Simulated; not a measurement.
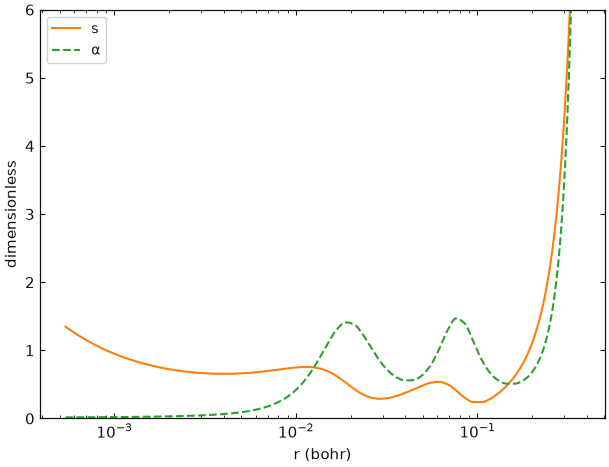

Np⁶⁷⁺ (Z = 93, 26 electrons); electrons: [Ar] 3d8 (high spin). The calculation used the in-house radial solver at this level: scalar-relativistic Kohn-Sham, PBE, spin-polarised, spherical densities, point nucleus.

```
Z 93
configuration [Ar] 3d8
relativity scalar-relativistic
functional pbe,pbe
spin polarised
nucleus point
c 137.035999084
```

Launched within a batch that task.json describes:
```bash
python run_ks.py task.json out
```

The plot shows the reduced density gradient s and the kinetic indicator α = (τ − τW)/τunif, the ingredients of GGAs and meta-GGAs.

**Describe it and give its main numbers.**

s starts near 1.35 at the inner end, has maxima between the shells at r = 0.011 bohr (0.76) and 0.061 bohr (0.54), and grows in the tail, to 10.7 at 0.36 bohr (off the top of the plot). α peaks at r = 0.019 bohr (1.4) and 0.076 bohr (1.5), where shells overlap, and is small where one s orbital dominates. In the tail α rises again, to 13.4 at the end, as it does where the highest occupied level has l > 0.

Timing: the run behind this took 0.2 s (wall time) on one thread (processor not recorded).
